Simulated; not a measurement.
# Cs on W(110): change of the work function, part 2 of 4

How does Cs on the hollow site change the work function of W(110) as the layer fills?

Plane-wave DFT, PBE, built-in PAW.

So far, work function, upper face (eV): step 2 (the clean slab) 4.84.

## Step 3: Adsorbate added, k-mesh 4×4×1, coverage 0.111 ML

System of this step: CsW36 (Cs/W(110)). The cell holds 37 atoms: 36 W and 1 Cs. Its edges and angles: a = 8.210 Å, b = 8.210 Å, c = 28.595 Å, α = 90.0°, β = 90.0°, γ = 70.5°. Vacuum lies along c.

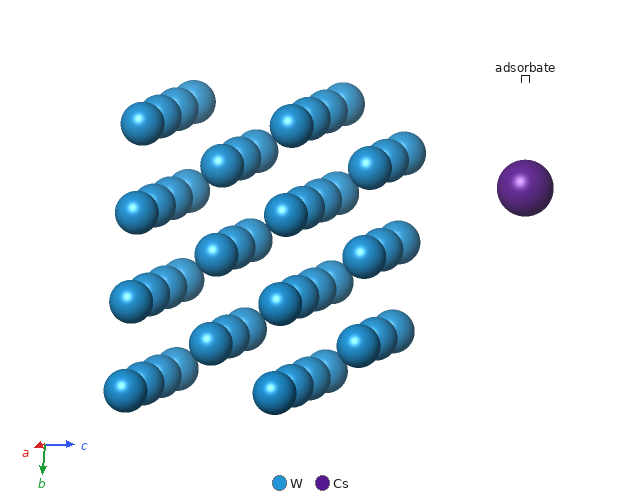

The cell of this step (tungsten blue, caesium purple). Some periodic images of atoms are drawn too.

The clean slab as it ended is repeated in the plane and the adsorbate is set on one face; the cell's size fixes the coverage, and the k-mesh shrinks with it to keep the sampling density about even. Adsorbate and upper layers relax, since the dipole depends on the height.

File input.yaml:

```yaml
crystal:
  lattice:
    - [6.7033722855, -4.74, 0.0]
    - [6.7033722855, 4.74, 0.0]
    - [0.0, 0.0, 28.5949570273]
  atoms:
    - { symbol: W, position: [0.0, 0.0, 0.3147408122] }
    - { symbol: W, position: [0.1666666667, 0.1666666667, 0.3928824729] }
    - { symbol: W, position: [0.0, 0.0, 0.472348767] }
    - { symbol: W, position: [0.1666666667, 0.1666666667, 0.5490115465] }
    - { symbol: W, position: [0.0, 0.3333333333, 0.3147408122] }
    - { symbol: W, position: [0.1666666667, 0.5, 0.3928824729] }
    - { symbol: W, position: [0.0, 0.3333333333, 0.472348767] }
    - { symbol: W, position: [0.1666666667, 0.5, 0.5490115465] }
    - { symbol: W, position: [0.0, 0.6666666667, 0.3147408122] }
    - { symbol: W, position: [0.1666666667, 0.8333333333, 0.3928824729] }
    - { symbol: W, position: [0.0, 0.6666666667, 0.472348767] }
    - { symbol: W, position: [0.1666666667, 0.8333333333, 0.5490115465] }
    - { symbol: W, position: [0.3333333333, 0.0, 0.3147408122] }
    - { symbol: W, position: [0.5, 0.1666666667, 0.3928824729] }
    - { symbol: W, position: [0.3333333333, 0.0, 0.472348767] }
    - { symbol: W, position: [0.5, 0.1666666667, 0.5490115465] }
    - { symbol: W, position: [0.3333333333, 0.3333333333, 0.3147408122] }
    - { symbol: W, position: [0.5, 0.5, 0.3928824729] }
    - { symbol: W, position: [0.3333333333, 0.3333333333, 0.472348767] }
    - { symbol: W, position: [0.5, 0.5, 0.5490115465] }
    - { symbol: W, position: [0.3333333333, 0.6666666667, 0.3147408122] }
    - { symbol: W, position: [0.5, 0.8333333333, 0.3928824729] }
    - { symbol: W, position: [0.3333333333, 0.6666666667, 0.472348767] }
    - { symbol: W, position: [0.5, 0.8333333333, 0.5490115465] }
    - { symbol: W, position: [0.6666666667, 0.0, 0.3147408122] }
    - { symbol: W, position: [0.8333333333, 0.1666666667, 0.3928824729] }
    - { symbol: W, position: [0.6666666667, 0.0, 0.472348767] }
    - { symbol: W, position: [0.8333333333, 0.1666666667, 0.5490115465] }
    - { symbol: W, position: [0.6666666667, 0.3333333333, 0.3147408122] }
    - { symbol: W, position: [0.8333333333, 0.5, 0.3928824729] }
    - { symbol: W, position: [0.6666666667, 0.3333333333, 0.472348767] }
    - { symbol: W, position: [0.8333333333, 0.5, 0.5490115465] }
    - { symbol: W, position: [0.6666666667, 0.6666666667, 0.3147408122] }
    - { symbol: W, position: [0.8333333333, 0.8333333333, 0.3928824729] }
    - { symbol: W, position: [0.6666666667, 0.6666666667, 0.472348767] }
    - { symbol: W, position: [0.8333333333, 0.8333333333, 0.5490115465] }
    - { symbol: Cs, position: [0.28, 0.28, 0.6852591878] }
kpoints:
  mp_grid: { grid: [4, 4, 1] }
hamiltonian:
  xc: pbe
scf:
  occupations: { method: fermi_dirac, width: 0.1 }
  convergence: { dr2_threshold: 1.0e-08 }
efield:
  axis: 3
  dipole_correction: true
  ramp_position: 0.97
  ramp_width: 0.06
relax:
  f_tol: 0.02
  max_steps: 60
  constraints:
    - { sites: [0, 1, 4, 5, 8, 9, 12, 13, 16, 17, 20, 21, 24, 25, 28, 29, 32, 33] }
output:
  write_potential: true
  write_density: true
  volumetric_format: npy
```

On the command line:

```console
$ dft run input.yaml --threads 4 --pin off --max-ram 16384MiB --backend cpu --events-out ev --progress --plain --runs-dir out
```

Numbers of over 12 decimals in the logs are rounded to 6 here.

Output:

```text
[...]
Crystal: 37 atoms, lattice volume = 1817.151 Å³
Basis set: ecut = 420 eV, 35539 PW (Γ), exchange–correlation on 120×120×384 points (8 copies of the dense FFT grid, shifted against one another)
Bands: 308, of which v1, the nominal top of the filled ones, is band 257 counted from 1 (256 counted from 0)
Symmetry: 2 space group operations
[...]
k-points: 7 of 16 (time reversal used)
[...]
SCF iter   1: F=—  HF=-379502.560693 eV  |F-HF|=—  |Δ(HF+E_count)|=         —  Δρ=1.23e-2  dr2=1.24e2  ethr=1.77e-3  p=1.911 e·Å  D=1.90e-1 V/Å  ΔV_dip=-5.44 eV  dr2_dipole=9.95e1  V_vac-E_F(+/−)=-0.01/5.43 eV  ⟨swp⟩=12.7  Hψ=12231  notcnv=0
[...]
SCF iter  12: F=-379500.294462 eV  HF=-379500.294462 eV  |F-HF|=1.28e-9  |Δ(HF+E_count)|=   3.26e-9  Δρ=2.23e-7  dr2=2.13e-9  ethr=1.95e-12  p=1.253 e·Å  D=1.25e-1 V/Å  ΔV_dip=-3.57 eV  dr2_dipole=6.03e-10  V_vac-E_F(+/−)=1.32/4.89 eV  ⟨swp⟩=11.3  Hψ=15842  notcnv=0
SCF 1 converged in 12 iterations: F = -379500.294462 eV  dr2 = 2.13e-9
[...]
relax step   1: F+E_penalty+E_count = -379500.29446228 eV  Δ(F+E_penalty+E_count) = +0.000e0 eV  max|allowed force component| = 6.595e-1 eV/Å  Δτ_max = 0.0000 Å  (12 SCF iters, accepted)
[...]
SCF iter   8: F=-379500.342956 eV  HF=-379500.342956 eV  |F-HF|=9.26e-9  |Δ(HF+E_count)|=   1.37e-7  Δρ=5.66e-7  dr2=1.00e-8  ethr=1.95e-12  p=1.216 e·Å  D=1.21e-1 V/Å  ΔV_dip=-3.46 eV  dr2_dipole=7.41e-10  V_vac-E_F(+/−)=1.43/4.89 eV  ⟨swp⟩=10.4  Hψ=18488  notcnv=0
SCF 2 converged in 8 iterations: F = -379500.342956 eV  dr2 = 1.00e-8
[...]
relax step   2: F+E_penalty+E_count = -379500.34295577 eV  Δ(F+E_penalty+E_count) = -4.849e-2 eV  max|allowed force component| = 5.717e-1 eV/Å  Δτ_max = 0.1182 Å  (8 SCF iters, accepted)
SCF iter   1: F=—  HF=-379500.460449 eV  |F-HF|=—  |Δ(HF+E_count)|=         —  Δρ=1.38e-3  dr2=2.11e-1  ethr=3.65e-4  p=1.216 e·Å  D=1.21e-1 V/Å  ΔV_dip=-3.46 eV  dr2_dipole=6.85e-2  V_vac-E_F(+/−)=1.44/4.90 eV  ⟨swp⟩=5.1  Hψ=4943  notcnv=0
[...]
SCF iter   9: F=-379500.457222 eV  HF=-379500.457222 eV  |F-HF|=3.03e-9  |Δ(HF+E_count)|=   2.93e-8  Δρ=4.09e-7  dr2=8.94e-9  ethr=1.95e-12  p=1.128 e·Å  D=1.12e-1 V/Å  ΔV_dip=-3.21 eV  dr2_dipole=1.54e-10  V_vac-E_F(+/−)=1.67/4.89 eV  ⟨swp⟩=11.9  Hψ=16329  notcnv=0
SCF 3 converged in 9 iterations: F = -379500.457222 eV  dr2 = 8.94e-9
[...]
relax step   3: F+E_penalty+E_count = -379500.45722229 eV  Δ(F+E_penalty+E_count) = -1.143e-1 eV  max|allowed force component| = 2.913e-1 eV/Å  Δτ_max = 0.1954 Å  (9 SCF iters, accepted)
[...]
relax step   4: F+E_penalty+E_count = -379500.48292103 eV  Δ(F+E_penalty+E_count) = -2.570e-2 eV  max|allowed force component| = 7.122e-2 eV/Å  Δτ_max = 0.1951 Å  (9 SCF iters, accepted)
[...]
relax step   5: F+E_penalty+E_count = -379500.48552348 eV  Δ(F+E_penalty+E_count) = -2.602e-3 eV  max|allowed force component| = 3.963e-2 eV/Å  Δτ_max = 0.1318 Å  (8 SCF iters, accepted)
[...]
relax step   6: F+E_penalty+E_count = -379500.48696742 eV  Δ(F+E_penalty+E_count) = -1.444e-3 eV  max|allowed force component| = 1.117e-2 eV/Å  Δτ_max = 0.0945 Å  (8 SCF iters, accepted)
[...]
relax step   7: F+E_penalty+E_count = -379500.48862465 eV  Δ(F+E_penalty+E_count) = -1.657e-3 eV  max|allowed force component| = 1.087e-2 eV/Å  Δτ_max = 0.1956 Å  (8 SCF iters, accepted)
[...]
relax step   8: F+E_penalty+E_count = -379500.48968219 eV  Δ(F+E_penalty+E_count) = -1.058e-3 eV  max|allowed force component| = 1.030e-2 eV/Å  Δτ_max = 0.1950 Å  (8 SCF iters, accepted)
SCF iter   1: F=—  HF=-379500.484560 eV  |F-HF|=—  |Δ(HF+E_count)|=         —  Δρ=4.62e-4  dr2=6.27e-3  ethr=1.12e-5  p=1.048 e·Å  D=1.04e-1 V/Å  ΔV_dip=-2.98 eV  dr2_dipole=1.05e-4  V_vac-E_F(+/−)=1.90/4.89 eV  ⟨swp⟩=6.7  Hψ=5669  notcnv=0
[...]
SCF iter   7: F=-379500.489729 eV  HF=-379500.489729 eV  |F-HF|=1.14e-8  |Δ(HF+E_count)|=   5.83e-8  Δρ=4.93e-7  dr2=9.79e-9  ethr=1.95e-12  p=1.049 e·Å  D=1.04e-1 V/Å  ΔV_dip=-2.99 eV  dr2_dipole=8.44e-10  V_vac-E_F(+/−)=1.90/4.89 eV  ⟨swp⟩=12.6  Hψ=16821  notcnv=0
SCF 9 converged in 7 iterations: F = -379500.489729 eV  dr2 = 9.79e-9
relax step   9: F+E_penalty+E_count = -379500.48972888 eV  Δ(F+E_penalty+E_count) = -4.668e-5 eV  max|allowed force component| = 1.759e-2 eV/Å  Δτ_max = 0.1630 Å  (7 SCF iters, accepted)
NSCF: frozen V_eff on 7 k-points
[...]
SCF converged after 7 iterations
Free energy (F): -379500.489729 eV
[...]
Internal energy: -379499.578561 eV  (E = F + TS)
E sigma→0 (E₀):  -379500.034145 eV
Entropy (-TS):   -0.911168 eV (-24.626 meV/atom)
Fermi energy:    5.110617 eV
Dipole field:    D = 0.104443 V/Å  (p = 1.048839 e·Å, saw-weighted, corrected)
Work function:   Φ+ = 1.9006 eV   Φ− = 4.8871 eV
[...]
--- Forces (eV/Å), atoms counted from 1 ---
  atom   1  W     -0.00163928     0.00000000     0.36812369
  atom   2  W     -0.01347202     0.00000000    -0.37103610
  atom   3  W     -0.01759027     0.00000000     0.00194645
  atom   4  W      0.00652196     0.00000000    -0.00206291
  atom   5  W     -0.00078471     0.00404128     0.36686970
  atom   6  W      0.01104453     0.00751131    -0.36607873
  atom   7  W     -0.01336762     0.00032681    -0.00083683
  atom   8  W     -0.00080092    -0.00040123     0.00406072
  atom   9  W     -0.00048544     0.00417542     0.36868357
  atom  10  W      0.00887156     0.00101950    -0.36258653
  atom  11  W     -0.01407451    -0.00017446    -0.00343841
  atom  12  W      0.00049113    -0.00009569    -0.00090056
  atom  13  W     -0.00078471    -0.00404128     0.36686970
  atom  14  W      0.01104453    -0.00751131    -0.36607873
  atom  15  W     -0.01336762    -0.00032681    -0.00083683
  atom  16  W     -0.00080092     0.00040123     0.00406072
  atom  17  W     -0.00068914     0.00000000     0.35781064
  atom  18  W      0.03782474     0.00000000    -0.37223847
  atom  19  W     -0.01137449     0.00000000    -0.00137684
  atom  20  W      0.00233316     0.00000000    -0.00458707
  atom  21  W     -0.00011013     0.00403417     0.36681032
  atom  22  W      0.01630421    -0.00070907    -0.36287245
  atom  23  W     -0.01363058     0.00121208     0.00108323
  atom  24  W      0.00520818     0.00020795     0.00117987
  atom  25  W     -0.00048544    -0.00417542     0.36868357
  atom  26  W      0.00887156    -0.00101950    -0.36258653
  atom  27  W     -0.01407451     0.00017446    -0.00343841
  atom  28  W      0.00049113     0.00009569    -0.00090056
  atom  29  W     -0.00011013    -0.00403417     0.36681032
  atom  30  W      0.01630421     0.00070907    -0.36287245
  atom  31  W     -0.01363058    -0.00121208     0.00108323
  atom  32  W      0.00520818    -0.00020795     0.00117987
  atom  33  W      0.00079351     0.00000000     0.36783431
  atom  34  W      0.01192349     0.00000000    -0.36650079
  atom  35  W     -0.01147262     0.00000000     0.00022141
  atom  36  W      0.00067000     0.00000000    -0.00237465
  atom  37  Cs    -0.00110658     0.00000000     0.00027060
  max |Σ_I F_I| component: 5.38e-5 eV/Å
--- Band table (eV; the first three rows and the last of 7) ---
  k-point 0: bands = [... 253 lower, 4.8395, 4.8469, 4.9218, 4.9255, 5.4890, 5.6358, 5.6395, 5.9267, ... 47 higher]
  k-point 1: bands = [... 253 lower, 5.0985, 5.1033, 5.1400, 5.1493, 5.1761, 5.2794, 5.3915, 5.4468, ... 47 higher]
  k-point 2: bands = [... 253 lower, 5.1134, 5.1260, 5.1300, 5.1542, 5.1595, 5.3243, 5.3679, 5.3704, ... 47 higher]
  k-point 6: bands = [... 253 lower, 4.6555, 4.6729, 4.9236, 4.9336, 4.9436, 4.9443, 5.0840, 5.1166, ... 47 higher]
--- Relaxed structure (9 steps of the walk, 9 accepted, 0 SCFs on fresh bases) ---
  F+E_penalty+E_count = -379500.48972888 eV   max|allowed force component| = 1.759e-2 eV/Å
  atoms:
    - { symbol: W, position: [0.0, 0.0, 0.314741] }
    - { symbol: W, position: [0.1666666667, 0.1666666667, 0.392882] }
    - { symbol: W, position: [0.000273856, 0.000273856, 0.472340] }
    - { symbol: W, position: [0.166845, 0.166845, 0.549180] }
    - { symbol: W, position: [-2.7755575615628914e-17, 0.333333, 0.314741] }
    - { symbol: W, position: [0.166667, 0.5, 0.392882] }
    - { symbol: W, position: [-0.00012534, 0.333560, 0.472201] }
    - { symbol: W, position: [0.166602, 0.500545, 0.548663] }
    - { symbol: W, position: [0.0, 0.6666666667, 0.314741] }
    - { symbol: W, position: [0.166667, 0.8333333333, 0.392882] }
    - { symbol: W, position: [0.000105938, 0.667104, 0.472223] }
    - { symbol: W, position: [0.167116, 0.833371, 0.549478] }
    - { symbol: W, position: [0.333333, -2.7755575615628914e-17, 0.314741] }
    - { symbol: W, position: [0.5, 0.166667, 0.392882] }
    - { symbol: W, position: [0.333560, -0.00012534, 0.472201] }
    - { symbol: W, position: [0.500545, 0.166602, 0.548663] }
    - { symbol: W, position: [0.3333333333, 0.3333333333, 0.314741] }
    - { symbol: W, position: [0.5, 0.5, 0.392882] }
    - { symbol: W, position: [0.333582, 0.333582, 0.471981] }
    - { symbol: W, position: [0.500282, 0.500282, 0.549140] }
    - { symbol: W, position: [0.333333, 0.6666666667, 0.314741] }
    - { symbol: W, position: [0.500000, 0.833333, 0.392882] }
    - { symbol: W, position: [0.333634, 0.667338, 0.472186] }
    - { symbol: W, position: [0.500040, 0.833724, 0.549477] }
    - { symbol: W, position: [0.6666666667, 0.0, 0.314741] }
    - { symbol: W, position: [0.8333333333, 0.166667, 0.392882] }
    - { symbol: W, position: [0.667104, 0.000105938, 0.472223] }
    - { symbol: W, position: [0.833371, 0.167116, 0.549478] }
    - { symbol: W, position: [0.6666666667, 0.333333, 0.314741] }
    - { symbol: W, position: [0.833333, 0.500000, 0.392882] }
    - { symbol: W, position: [0.667338, 0.333634, 0.472186] }
    - { symbol: W, position: [0.833724, 0.500040, 0.549477] }
    - { symbol: W, position: [0.6666666667, 0.6666666667, 0.314741] }
    - { symbol: W, position: [0.8333333333, 0.8333333333, 0.392882] }
    - { symbol: W, position: [0.666948, 0.666948, 0.472341] }
    - { symbol: W, position: [0.833584, 0.833584, 0.549334] }
    - { symbol: Cs, position: [0.336479, 0.336479, 0.668311] }
```

Run time: 28 min. Hardware: 4 threads of Arm Neoverse V1, shared host; peak memory 10 GiB.

Step by step:

| step | energy less that of the first step (eV) | largest force component (eV/Å) |
| --- | --- | --- |
| 1 | 0.0000 | 0.6595 |
| 2 | -0.0485 | 0.5717 |
| 3 | -0.1628 | 0.2913 |
| 4 | -0.1885 | 0.0712 |
| 5 | -0.1911 | 0.0396 |
| 6 | -0.1925 | 0.0112 |
| 7 | -0.1942 | 0.0109 |
| 8 | -0.1952 | 0.0103 |
| 9 | -0.1953 | 0.0176 |

The run keeps the 2 symmetry operations that it works with, so distortions that break them were not tested.

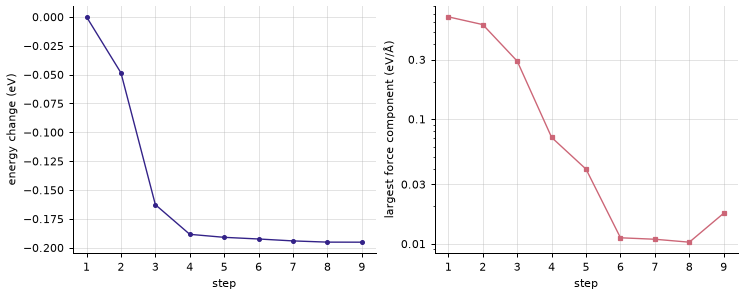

Energy and largest force along the relaxation.

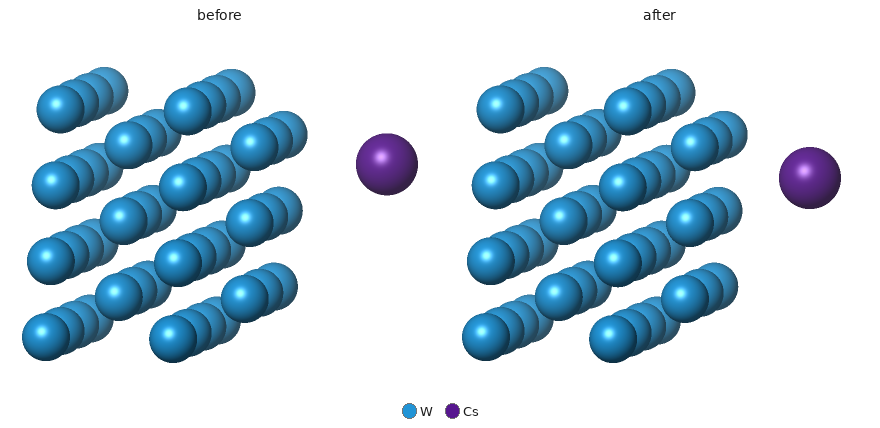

The structure before and after the relaxation, drawn at the same scale.

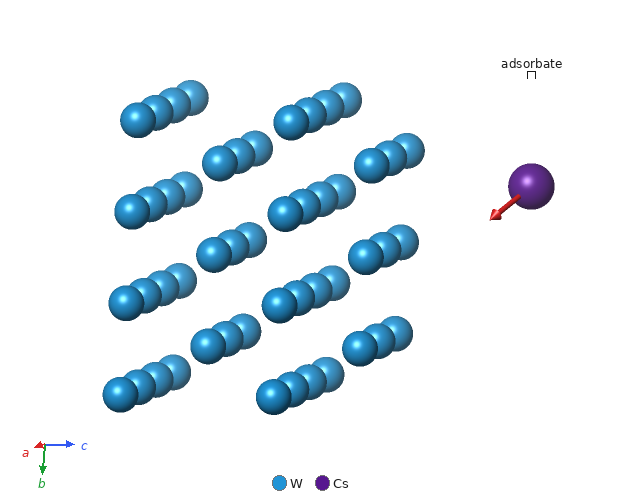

Displacements in the relaxation, exaggerated; the longest in the cell stands for 0.90 Å. Some periodic images of atoms are drawn too.

The atoms that moved most (Å):

| atom | dx | dy | dz | length |
| --- | --- | --- | --- | --- |
| Cs37 | 0.757 | 0.000 | -0.485 | 0.899 |
| W28 | 0.003 | 0.002 | 0.013 | 0.014 |
| W12 | 0.003 | -0.002 | 0.013 | 0.014 |
| W24 | 0.003 | 0.002 | 0.013 | 0.014 |
| W32 | 0.003 | -0.002 | 0.013 | 0.014 |
| W19 | 0.003 | 0.000 | -0.011 | 0.011 |
| W8 | 0.003 | 0.003 | -0.010 | 0.011 |
| W16 | 0.003 | -0.003 | -0.010 | 0.011 |

Final coordinates:

```cif
data_structure
_symmetry_space_group_name_H-M 'P 1'
_symmetry_Int_Tables_number 1
_cell_length_a 8.2099
_cell_length_b 8.2099
_cell_length_c 28.5950
_cell_angle_alpha 90.000
_cell_angle_beta 90.000
_cell_angle_gamma 70.529
_cell_volume 1817.15
loop_
_atom_site_label
_atom_site_type_symbol
_atom_site_fract_x
_atom_site_fract_y
_atom_site_fract_z
_atom_site_occupancy
W1 W 0.00000 0.00000 0.31474 1
W2 W 0.16667 0.16667 0.39288 1
W3 W 0.00027 0.00027 0.47234 1
W4 W 0.16685 0.16685 0.54918 1
W5 W 0.00000 0.33333 0.31474 1
W6 W 0.16667 0.50000 0.39288 1
W7 W 0.99987 0.33356 0.47220 1
W8 W 0.16660 0.50054 0.54866 1
W9 W 0.00000 0.66667 0.31474 1
W10 W 0.16667 0.83333 0.39288 1
W11 W 0.00011 0.66710 0.47222 1
W12 W 0.16712 0.83337 0.54948 1
W13 W 0.33333 0.00000 0.31474 1
W14 W 0.50000 0.16667 0.39288 1
W15 W 0.33356 0.99987 0.47220 1
W16 W 0.50054 0.16660 0.54866 1
W17 W 0.33333 0.33333 0.31474 1
W18 W 0.50000 0.50000 0.39288 1
W19 W 0.33358 0.33358 0.47198 1
W20 W 0.50028 0.50028 0.54914 1
W21 W 0.33333 0.66667 0.31474 1
W22 W 0.50000 0.83333 0.39288 1
W23 W 0.33363 0.66734 0.47219 1
W24 W 0.50004 0.83372 0.54948 1
W25 W 0.66667 0.00000 0.31474 1
W26 W 0.83333 0.16667 0.39288 1
W27 W 0.66710 0.00011 0.47222 1
W28 W 0.83337 0.16712 0.54948 1
W29 W 0.66667 0.33333 0.31474 1
W30 W 0.83333 0.50000 0.39288 1
W31 W 0.66734 0.33363 0.47219 1
W32 W 0.83372 0.50004 0.54948 1
W33 W 0.66667 0.66667 0.31474 1
W34 W 0.83333 0.83333 0.39288 1
W35 W 0.66695 0.66695 0.47234 1
W36 W 0.83358 0.83358 0.54933 1
Cs37 Cs 0.33648 0.33648 0.66831 1
```

This step gave:

```yaml
energy_at_zero_smearing: -379500.0341 eV
work_function_upper_face: 1.901 eV
work_function_lower_face: 4.887 eV
dipole_along_the_normal: 1.049 e·Å
step_between_the_vacuum_levels: -2.987 eV
```

Running mean over 2.234 Å of the planar mean; the ramp of the sawtooth is left out. Electron's electrostatic potential energy less the Fermi level against z:

| z (Å) | electron's electrostatic potential energy less the Fermi level (eV) |
| --- | --- |
| 4 | 4.89 |
| 6 | 4.74 |
| 8 | -5.76 |
| 10 | -12.6 |
| 12 | -12.5 |
| 14 | -12.9 |
| 16 | -11.5 |
| 18 | 2.20 |
| 20 | 1.15 |
| 22 | 1.89 |
| 24 | 1.90 |

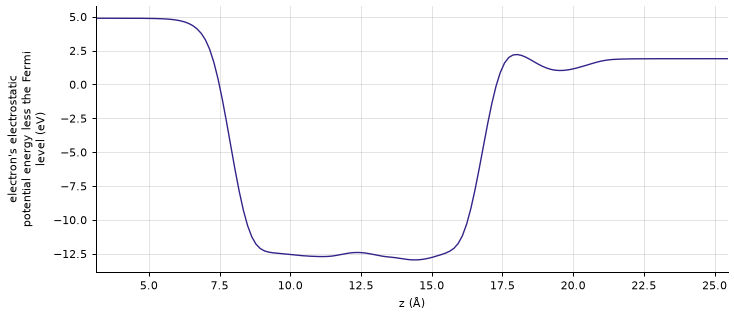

Electron's electrostatic potential energy less the Fermi level against z.

The relaxation took 9 steps and lowered the energy by 0.20 eV; the largest force on the free atoms ends at 0.018 eV/Å.

The covered face has 1.90 eV, -2.94 eV against the clean one; the bare back face has moved by -0.01 eV, a measure of how thin the slab is.

(Continued in part 3 of 4.)

[Logs are printed without paths, hosts, clocks, repeated set-up lines and the standing remarks that a program may print on its own settings, such as how far it seeks lower states.]

[Hosts, paths, dates, database ids (printed as entryN), source tags and the programs' standing remarks are cut or masked in the printed files.]

[Maps of the electrostatic potential energy from the program leave out the sawtooth potential of an applied field or a dipole correction, so their vacuum need not be flat; planar profiles and work functions include it.]
